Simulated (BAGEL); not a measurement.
# UHF/3-21G (density fitting with qzvpp-jkfit) run of SiHSeCl2 (SMILES Cl[Si](Cl)[SeH])

What is the vertical doublet–quartet gap of SiHSeCl2 at UHF/3-21G (density fitting with qzvpp-jkfit)? 

The results are computed with BAGEL 1.2.2.

### Step 1. Starting point

The species is SiHSeCl2 (5 atoms), meant as a doublet with charge 0. As SMILES, `Cl[Si](Cl)[SeH]`. Geometry: relaxed at PBE0-D4/def2-TZVP. This is one conformer, not always the lowest.

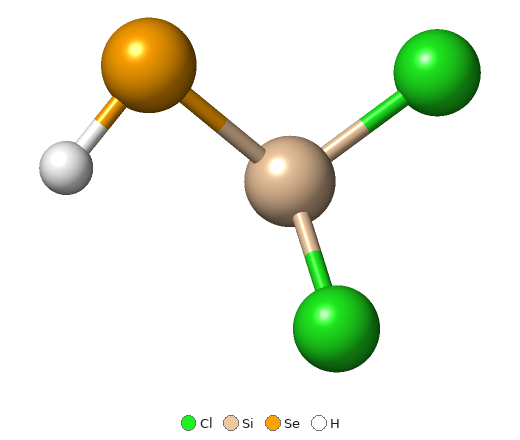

Viewed from a chosen angle; chlorine green, silicon light orange, selenium orange, hydrogen white.

### Step 2. A single-point energy at UHF/3-21G (density fitting with qzvpp-jkfit)

File input.json:

```json
{ "bagel" : [

{
  "title" : "molecule",
  "basis" : "3-21g",
  "df_basis" : "qzvpp-jkfit",
  "angstrom" : true,
  "geometry" : [
    { "atom" : "Cl", "xyz" : [    0.894500,    0.032400,    1.914100 ] },
    { "atom" : "Si", "xyz" : [   -0.006200,   -0.719500,    0.224600 ] },
    { "atom" : "Cl", "xyz" : [    1.355300,   -1.834300,   -0.829600 ] },
    { "atom" : "Se", "xyz" : [   -0.687500,    0.914800,   -1.202000 ] },
    { "atom" : "H", "xyz" : [   -1.506200,    1.533000,   -0.148600 ] }
  ]
},
{
  "title" : "uhf",
  "nopen" : 1
},
{
  "title" : "print",
  "file" : "orbitals.molden",
  "orbitals" : true
}

]}
```

On the command line:

```bash
$ BAGEL_NUM_THREADS=1 BAGEL input.json > input.out
```

The log of the run:

```text
* using 1 threads per process

  ===============================================================
  ===============================================================

  *** Geometry ***

  { "atom" : "Cl", "xyz" : [      1.690360,      0.061227,      3.617125 ] },
  { "atom" : "Si", "xyz" : [     -0.011716,     -1.359658,      0.424432 ] },
  { "atom" : "Cl", "xyz" : [      2.561146,     -3.466325,     -1.567717 ] },
  { "atom" : "Se", "xyz" : [     -1.299187,      1.728721,     -2.271451 ] },
  { "atom" : "H", "xyz" : [     -2.846305,      2.896950,     -0.280813 ] },

  Number of auxiliary basis functions:      668

  Since a DF basis is specified, we compute 2- and 3-index integrals:
    o Being stored without compression. Storage requirement is 0.021 GB

  Number of basis functions:       63
  Number of electrons      :       83

    * METHOD: MOLECULE                             0.36

  *** Open-shell HF ***

  === Nuclear Repulsion ===
   472.2183087653

      * DIIS with orbital gradients will be used.

  === UHF iteration (3-21g) ===
      0      -3591.01309320          0.01724382           0.25
      1      -3591.08726879          0.00710746           0.26
      2      -3591.09846495          0.00278842           0.23
      3      -3591.10068698          0.00068016           0.23
      4      -3591.10130867          0.00017259           0.24
      5      -3591.10137614          0.00007193           0.26
      6      -3591.10139600          0.00003075           0.23
      7      -3591.10140152          0.00001386           0.23
      8      -3591.10140264          0.00000409           0.23
      9      -3591.10140270          0.00000184           0.23
     10      -3591.10140272          0.00000078           0.23
     11      -3591.10140272          0.00000030           0.23
     12      -3591.10140272          0.00000010           0.23
     13      -3591.10140272          0.00000004           0.23
     14      -3591.10140272          0.00000003           0.23
     15      -3591.10140272          0.00000002           0.24
     16      -3591.10140272          0.00000001           0.23
    * SCF iteration converged.

    * S^2 (UHF) is 0.7570

    * Permanent dipole moment:
           (    1.113512,    -0.227303,    -0.046848) a.u.

    * METHOD: UHF                                  4.26

    * METHOD: PRINT                                0.01

  ===============================================================
```

Run time: 5.1 s. Hardware: 1 thread of AMD EPYC 7B13 (Zen 3), shared host; peak memory 0.15 GiB.

### Step 3. The quartet

File input.json:

```json
{ "bagel" : [

{
  "title" : "molecule",
  "basis" : "3-21g",
  "df_basis" : "qzvpp-jkfit",
  "angstrom" : true,
  "geometry" : [
    { "atom" : "Cl", "xyz" : [       0.894500,       0.032400,       1.914100 ] },
    { "atom" : "Si", "xyz" : [      -0.006200,      -0.719500,       0.224600 ] },
    { "atom" : "Cl", "xyz" : [       1.355300,      -1.834300,      -0.829600 ] },
    { "atom" : "Se", "xyz" : [      -0.687500,       0.914800,      -1.202000 ] },
    { "atom" : "H", "xyz" : [      -1.506200,       1.533000,      -0.148600 ] }
  ]
},

{
  "title" : "uhf",
  "nopen" : 3
},

{
  "title" : "print",
  "file" : "orbitals.molden",
  "orbitals" : true
}

]}
```

On the command line:

```bash
$ BAGEL_NUM_THREADS=1 BAGEL input.json > input.out
```

The log of the run:

```text
* using 1 threads per process

  ===============================================================
  ===============================================================

  *** Geometry ***

  { "atom" : "Cl", "xyz" : [      1.690360,      0.061227,      3.617125 ] },
  { "atom" : "Si", "xyz" : [     -0.011716,     -1.359658,      0.424432 ] },
  { "atom" : "Cl", "xyz" : [      2.561146,     -3.466325,     -1.567717 ] },
  { "atom" : "Se", "xyz" : [     -1.299187,      1.728721,     -2.271451 ] },
  { "atom" : "H", "xyz" : [     -2.846305,      2.896950,     -0.280813 ] },

  Number of auxiliary basis functions:      668

  Since a DF basis is specified, we compute 2- and 3-index integrals:
    o Being stored without compression. Storage requirement is 0.021 GB

  Number of basis functions:       63
  Number of electrons      :       83

    * METHOD: MOLECULE                             0.36

  *** Open-shell HF ***

  === Nuclear Repulsion ===
   472.2183087653

      * DIIS with orbital gradients will be used.

  === UHF iteration (3-21g) ===
      0      -3590.77843954          0.01657253           0.24
      1      -3590.87378025          0.00769824           0.23
      2      -3590.89184697          0.00282014           0.22
      3      -3590.89688864          0.00100493           0.22
      4      -3590.90098123          0.00054193           0.22
      5      -3590.90279351          0.00037726           0.23
      6      -3590.90392618          0.00018637           0.25
      7      -3590.90411043          0.00007887           0.23
      8      -3590.90412743          0.00003795           0.23
      9      -3590.90413085          0.00002926           0.22
     10      -3590.90413432          0.00002047           0.23
     11      -3590.90413731          0.00001320           0.23
     12      -3590.90413888          0.00000795           0.24
     13      -3590.90413962          0.00000521           0.23
     14      -3590.90413992          0.00000373           0.23
     15      -3590.90414010          0.00000258           0.23
     16      -3590.90414017          0.00000182           0.23
     17      -3590.90414021          0.00000104           0.23
     18      -3590.90414022          0.00000058           0.23
     19      -3590.90414023          0.00000037           0.24
     20      -3590.90414023          0.00000027           0.23
     21      -3590.90414023          0.00000018           0.23
     22      -3590.90414023          0.00000010           0.23
     23      -3590.90414023          0.00000006           0.23
     24      -3590.90414023          0.00000004           0.23
     25      -3590.90414023          0.00000003           0.23
     26      -3590.90414023          0.00000002           0.23
     27      -3590.90414023          0.00000001           0.23
     28      -3590.90414023          0.00000001           0.25
    * SCF iteration converged.

    * S^2 (UHF) is 3.7637

    * Permanent dipole moment:
           (    1.720376,    -0.985816,     0.905571) a.u.

    * METHOD: UHF                                  6.93

    * METHOD: PRINT                                0.02

  ===============================================================
```

Run time: 7.8 s. Hardware: 1 thread of AMD EPYC 7B13 (Zen 3), shared host; peak memory 0.15 GiB.

### Step 4. Summary of results

At UHF/3-21G (density fitting with qzvpp-jkfit):

```
                                        quantity           value
                           doublet: total energy  -3591.10140 Eh
                          doublet: dipole moment          2.89 D
                                   doublet: ⟨S²⟩           0.757
                           quartet: total energy  -3590.90414 Eh
                          quartet: dipole moment          5.54 D
                                   quartet: ⟨S²⟩           3.764
vertical energy of the quartet above the doublet        5.368 eV
```

At this shape the quartet lies 5.37 eV (124 kcal/mol) above the doublet.
